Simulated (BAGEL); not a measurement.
**C3H6F2 (1,3-difluoropropane): levels of theory compared**

We compute a comparison of 6 runs (HF/3-21G, HF/def2-SVP, HF/def2-TZVP, B3LYP/6-31G*, PBE0/def2-SVP) of C3H6F2 (1,3-difluoropropane). 

The results are computed with BAGEL 1.2.2.

5 further runs of the same task are left out: 5 set aside as unsound or not needed.

## 1. The system as given

C3H6F2 has 11 atoms, charge 0, and is taken as a singlet. SMILES: `FCCCF`. The coordinates come from a PBE0-D4/def2-TZVP relaxation. This is one conformer, not always the lowest.

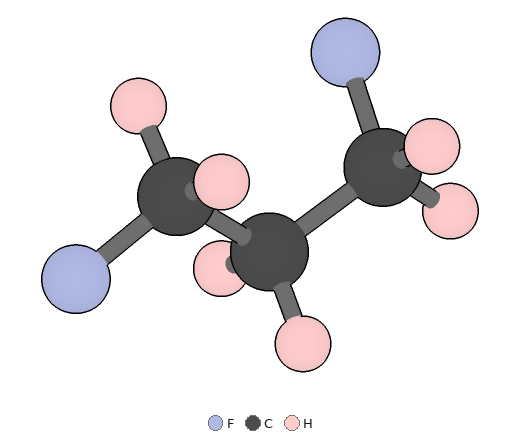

Viewed from a chosen angle; fluorine light blue, carbon dark grey, hydrogen pink.

## 2. The energy at HF/3-21G (run 1)

Input file input.json:

```json
{ "bagel": [

{
  "title": "molecule",
  "basis": "3-21g",
  "df_basis": "qzvpp-jkfit",
  "angstrom": true,
  "geometry": [
    { "atom": "F", "xyz": [   -1.964400,    1.432700,   -0.107100 ] },
    { "atom": "C", "xyz": [   -0.715300,    1.000700,    0.300600 ] },
    { "atom": "C", "xyz": [   -0.375000,   -0.298800,   -0.387800 ] },
    { "atom": "C", "xyz": [    0.967500,   -0.838200,    0.034700 ] },
    { "atom": "F", "xyz": [    1.975600,    0.040200,   -0.331200 ] },
    { "atom": "H", "xyz": [   -0.744500,    0.875300,    1.388600 ] },
    { "atom": "H", "xyz": [    0.008000,    1.781800,    0.054100 ] },
    { "atom": "H", "xyz": [   -0.388200,   -0.154300,   -1.471600 ] },
    { "atom": "H", "xyz": [   -1.138100,   -1.046200,   -0.147100 ] },
    { "atom": "H", "xyz": [    1.026200,   -0.968100,    1.120800 ] },
    { "atom": "H", "xyz": [    1.173400,   -1.798000,   -0.445900 ] }
  ]
},
{ "title": "hf", "df": false },
{ "title": "print", "file": "orbitals.molden", "orbitals": true }

]}
```

Run with:

```bash
$ BAGEL_NUM_THREADS=1 BAGEL input.json > input.out
```

Output:

```text
* using 1 threads per process

  ===============================================================
  ===============================================================

  *** Geometry ***

  { "atom" : "F", "xyz" : [     -3.712178,      2.707411,     -0.202390 ] },
  { "atom" : "C", "xyz" : [     -1.351721,      1.891049,      0.568052 ] },
  { "atom" : "C", "xyz" : [     -0.708647,     -0.564650,     -0.732836 ] },
[... 7 lines of this table left out ...]
  { "atom" : "H", "xyz" : [      2.217405,     -3.397728,     -0.842629 ] },

  Number of auxiliary basis functions:      487

  Since a DF basis is specified, we compute 2- and 3-index integrals:
    o Being stored without compression. Storage requirement is 0.013 GB

  Number of basis functions:       57
  Number of electrons      :       42

    * METHOD: MOLECULE                             0.16

  *** RHF ***

  === Nuclear Repulsion ===
   184.5035289161

      * DIIS with orbital gradients will be used.

  === RHF iteration (3-21g) ===
      0       -303.30931876          0.04867975           0.08
      1       -313.36893826          0.05460825           0.08
      2       -314.14150068          0.01715203           0.08
[... 11 lines of this table left out ...]
     14       -314.24256775          0.00000001           0.06
    * SCF iteration converged.

    * Permanent dipole moment:
           (   -0.116832,     0.816139,    -0.387223) a.u.

    * METHOD: HF                                   1.16

    * METHOD: PRINT                                0.01

  ===============================================================
```

It took 1.6 s on 1 thread of Arm Neoverse V2, shared host; peak memory 0.29 GiB.

## 3. A single-point energy at HF/def2-SVP (run 2)

Input file input.json:

```json
{ "bagel" : [

{
  "title" : "molecule",
  "basis" : "svp",
  "df_basis" : "qzvpp-jkfit",
  "geometry" : [
    { "atom" : "F", "xyz" : [    -3.71217800,     2.70741062,    -0.20238967 ] },
    { "atom" : "C", "xyz" : [    -1.35172110,     1.89104893,     0.56805167 ] },
    { "atom" : "C", "xyz" : [    -0.70864730,    -0.56465017,    -0.73283579 ] },
    { "atom" : "C", "xyz" : [     1.82831003,    -1.58396844,     0.06557350 ] },
    { "atom" : "F", "xyz" : [     3.73334293,     0.07596699,    -0.62587729 ] },
    { "atom" : "H", "xyz" : [    -1.40690110,     1.65407728,     2.62407370 ] },
    { "atom" : "H", "xyz" : [     0.01511781,     3.36711401,     0.10223418 ] },
    { "atom" : "H", "xyz" : [    -0.73359168,    -0.29158474,    -2.78092096 ] },
    { "atom" : "H", "xyz" : [    -2.15069730,    -1.97703147,    -0.27797871 ] },
    { "atom" : "H", "xyz" : [     1.93923695,    -1.82944386,     2.11800504 ] },
    { "atom" : "H", "xyz" : [     2.21740463,    -3.39772757,    -0.84262888 ] }
  ]
},

{
  "title" : "hf",
  "df" : "false"
},

{
  "title" : "print",
  "file" : "orbitals.molden",
  "orbitals" : "true"
}

]}
```

Run with:

```bash
$ BAGEL_NUM_THREADS=1 BAGEL input.json > input.out
```

Output:

```text
* using 1 threads per process

  ===============================================================
  ===============================================================

  *** Geometry ***

  { "atom" : "F", "xyz" : [     -3.712178,      2.707411,     -0.202390 ] },
  { "atom" : "C", "xyz" : [     -1.351721,      1.891049,      0.568052 ] },
  { "atom" : "C", "xyz" : [     -0.708647,     -0.564650,     -0.732836 ] },
[... 7 lines of this table left out ...]
  { "atom" : "H", "xyz" : [      2.217405,     -3.397728,     -0.842629 ] },

  Number of auxiliary basis functions:      487

  Since a DF basis is specified, we compute 2- and 3-index integrals:
    o Being stored without compression. Storage requirement is 0.039 GB

  Number of basis functions:      100
  Number of electrons      :       42

    * METHOD: MOLECULE                             0.23

  *** RHF ***

  === Nuclear Repulsion ===
   184.5035289974

      * DIIS with orbital gradients will be used.

  === RHF iteration (svp) ===
      0       -299.68862398          0.04083921           0.63
      1       -313.53574872          0.05531025           0.62
      2       -315.34316375          0.02355078           0.60
[... 11 lines of this table left out ...]
     14       -315.71909429          0.00000001           0.44
    * SCF iteration converged.

    * Permanent dipole moment:
           (   -0.117960,     0.797645,    -0.382292) a.u.

    * METHOD: HF                                   8.37

    * METHOD: PRINT                                0.02

  ===============================================================
```

Run time: 9 s. Hardware: 1 thread of Arm Neoverse V2, shared host; peak memory 0.08 GiB.

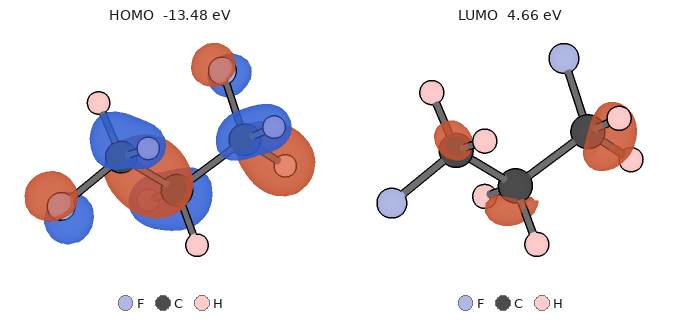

Frontier orbitals of this run, surfaces at ±0.2 Å^-3/2.

Runs 3 to 5 aren't shown in full; the table further down has their settings and results.

## 4. Energy and gradient at PBE0/def2-SVP (density fitting with qzvpp-jkfit) (run 6)

Input file job.json:

```json
{ "bagel" : [

{
  "title" : "molecule",
  "basis" : "svp",
  "df_basis" : "qzvpp-jkfit",
  "angstrom" : false,
  "geometry" : [
    { "atom" : "F", "xyz" : [ -3.71217800,  2.70741062, -0.20238967 ] },
    { "atom" : "C", "xyz" : [ -1.35172110,  1.89104893,  0.56805167 ] },
    { "atom" : "C", "xyz" : [ -0.70864730, -0.56465017, -0.73283579 ] },
    { "atom" : "C", "xyz" : [  1.82831003, -1.58396844,  0.06557350 ] },
    { "atom" : "F", "xyz" : [  3.73334293,  0.07596699, -0.62587729 ] },
    { "atom" : "H", "xyz" : [ -1.40690110,  1.65407728,  2.62407370 ] },
    { "atom" : "H", "xyz" : [  0.01511781,  3.36711401,  0.10223418 ] },
    { "atom" : "H", "xyz" : [ -0.73359168, -0.29158474, -2.78092096 ] },
    { "atom" : "H", "xyz" : [ -2.15069730, -1.97703147, -0.27797871 ] },
    { "atom" : "H", "xyz" : [  1.93923695, -1.82944386,  2.11800504 ] },
    { "atom" : "H", "xyz" : [  2.21740463, -3.39772757, -0.84262888 ] }
  ]
},
{
  "title" : "force",
  "method" : [
    { "title" : "ks", "xc_func" : "pbe0" }
  ]
}

]}
```

Run with:

```bash
$ BAGEL_NUM_THREADS=1 BAGEL job.json > job.out
```

Output:

```text
* using 1 threads per process

  ===============================================================
  ===============================================================

  *** Geometry ***

  { "atom" : "F", "xyz" : [     -3.712178,      2.707411,     -0.202390 ] },
  { "atom" : "C", "xyz" : [     -1.351721,      1.891049,      0.568052 ] },
  { "atom" : "C", "xyz" : [     -0.708647,     -0.564650,     -0.732836 ] },
[... 7 lines of this table left out ...]
  { "atom" : "H", "xyz" : [      2.217405,     -3.397728,     -0.842629 ] },

[... 14 lines left out ...]
    * Removing 22193 points whose weight is below 1.00e-10
[... 13 lines left out ...]
    * SCF iteration converged.
[... 1 line left out ...]
    * Permanent dipole moment:
[... 50 lines left out ...]
    * METHOD: FORCE                               16.04

  ===============================================================
```

Run time: 17 s. Hardware: 1 thread of Arm Neoverse V2, shared host; peak memory 1.5 GiB.

## 5. Overview of the runs

| run | level | integral approximation | Cartesian functions | energy (Eh) | dipole moment (D) | HOMO energy (eV) | LUMO energy (eV) | wall time |
| --- | --- | --- | --- | --- | --- | --- | --- | --- |
| 1 | HF/3-21G | none | no | -314.242568 | 2.32 | -13.14 | 6.87 | 1.6 s |
| 2 | HF/def2-SVP | none | no | -315.719094 | 2.27 | -13.48 | 4.66 | 9 s |
| 3 | HF/def2-TZVP (density fitting with qzvpp-jkfit) | qzvpp-jkfit | no | -316.099021 | 2.19 | -13.44 | 3.77 | 3.3 s |
| 4 | B3LYP/6-31G* (density fitting with qzvpp-jkfit, spherical functions) | qzvpp-jkfit | no | -317.591052 | 1.76 | -8.65 | 2.31 | 8.7 s |
| 5 | B3LYP/6-31G* (density fitting with qzvpp-jkfit, Cartesian functions) | qzvpp-jkfit | yes | -317.595341 | 1.76 | – | – | 15 s |
| 6 | PBE0/def2-SVP (density fitting with qzvpp-jkfit) | qzvpp-jkfit | no | -317.029534 | 1.91 | – | – | 17 s |

## 6. What came out

```
                       quantity          value
            run 6: total energy  -317.02953 Eh
           run 6: dipole moment         1.91 D
run 6: largest force on an atom     0.763 eV/Å
```

What this shows: The dipole moment (its size) runs from 1.76 D (B3LYP/6-31G*) to 2.32 D (HF/3-21G). The two ends differ in method and basis. Over runs 1, 2, 3, 4 the HOMO–LUMO gap runs from 10.97 eV (B3LYP/6-31G*) to 20.01 eV (HF/3-21G). Totals of different functionals can't be ranked against each other. All runs together took 55 s, the longest 17 s.
